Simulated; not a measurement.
# C₂H₇InO: what the fields show

```yaml
atoms:
  - { symbol: C, position_ang: [-0.7025, 1.1101, 0.3972] }
  - { symbol: C, position_ang: [-0.2530, -0.3298, 0.3283] }
  - { symbol: O, position_ang: [0.8186, -0.5975, 1.2404] }
  - { symbol: In, position_ang: [0.7620, -0.9445, -1.5087] }
  - { symbol: H, position_ang: [-1.5301, 1.2949, -0.2943] }
  - { symbol: H, position_ang: [-1.0602, 1.3669, 1.4049] }
  - { symbol: H, position_ang: [0.1083, 1.7991, 0.1478] }
  - { symbol: H, position_ang: [-1.0994, -0.9935, 0.5447] }
  - { symbol: H, position_ang: [0.5410, -0.3625, 2.1330] }
  - { symbol: H, position_ang: [1.7279, 0.2355, -2.3280] }
  - { symbol: H, position_ang: [0.6873, -2.5786, -2.0653] }
```

Geometry: PBE0-D4/def2-TZVP; core potentials replace the inner electrons of In.

Method: RKS PBE0-D4/def2-TZVPP.

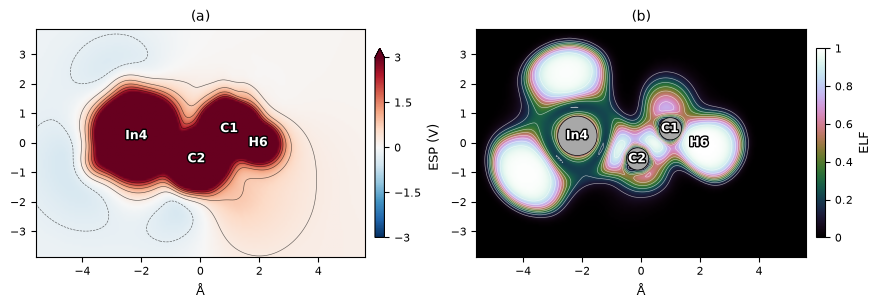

Figure 1. (a) electrostatic potential; (b) electron localisation function on the plane of atoms C1, C2 and In4. Grey discs cover the atomic cores in the ELF map.

Question: Describe what can be read from this map.

Answer:
- The plane passes through C, In and H nuclei.
- C–C (1.51 Å): the ELF peaks at about 0.95 between the atoms: localised, covalent bonding.
- C–In (2.19 Å): the ELF peaks at about 0.95 in the valence shell of C, 0.7 Å from its nucleus, and drops to about 0.20 between the two atoms.
- C–H (1.10 Å): the ELF climbs to about 1 towards the hydrogen, as it does in any bond to H (an ordinary covalent bond to hydrogen).
- In this plane, outside the dense part of the molecule, the potential is most negative (−0.5 V) near H11, which lies off the plane.

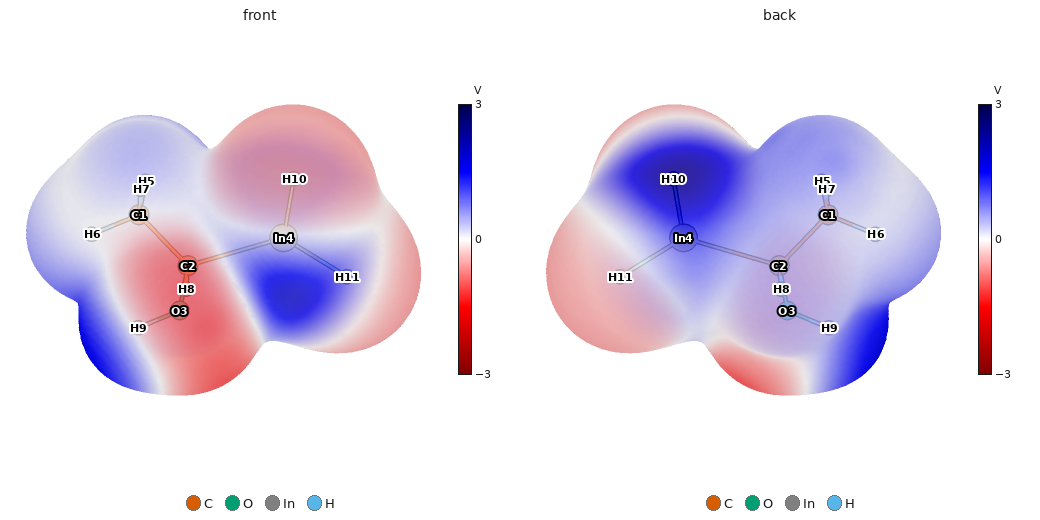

Figure 2. The electrostatic potential painted on the density surface at 0.001 e/bohr³, seen from the front and from behind; the colour scale runs from red (negative) to blue (positive).

Question: Describe the electrostatic potential map.

Answer: The most negative region (about −1.0 V) lies over O3, the most positive (about +2.2 V) over In4.

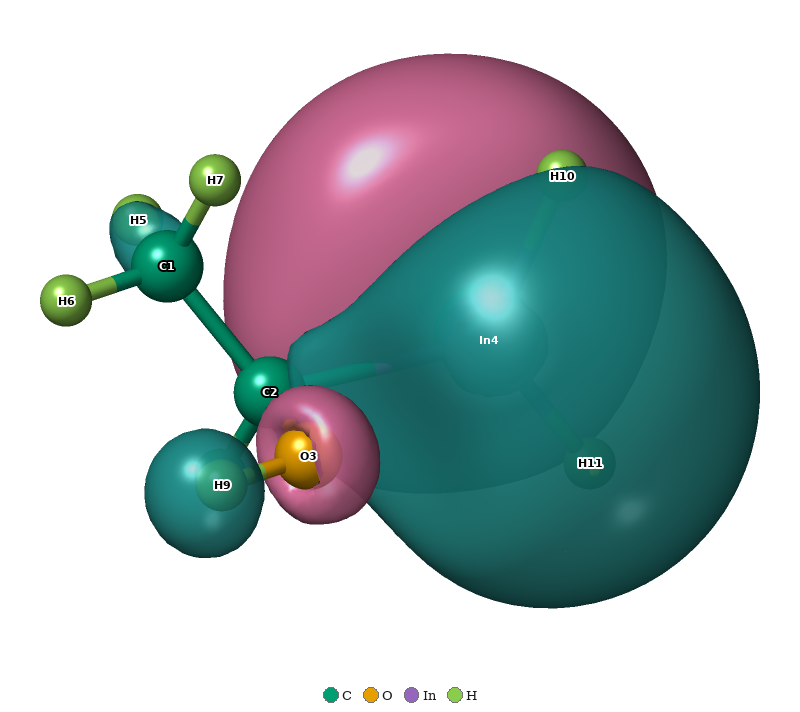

Figure 3. The LUMO at ±0.06 Å⁻³ᐟ² (teal and pink are the two phases), seen at a tilt.

Question: What is the character of this orbital?

Answer: It lies mainly on In4 (about 80 %). Its energy is −1.49 eV.

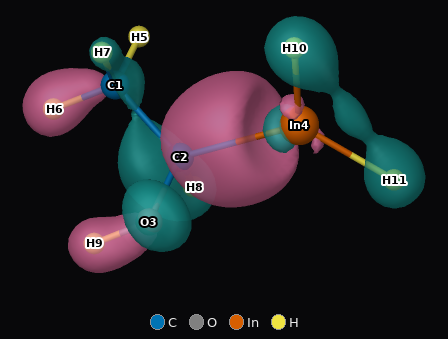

Figure 4. The HOMO at ±0.15 Å⁻³ᐟ² (teal and pink are the two phases), seen at a tilt.

Question: What is the character of this orbital?

Answer: By Hirshfeld shares it lies mainly on C2 (about 35 %), In4 (about 25 %), O3 (about 10 %), C1 (about 5 %) and H10 (about 5 %). Its energy is −6.85 eV.

Timing: the PBE0-D4/def2-TZVPP single point behind this (11 atoms in its input) needed 3.1 s (wall time) on 4 threads of Arm Neoverse V2. The command was `dft run in.yaml --threads 4 --pin off --events-out ev --progress --plain --max-ram 10444MiB`. The host was shared, so the time is rough. The program was a development build.
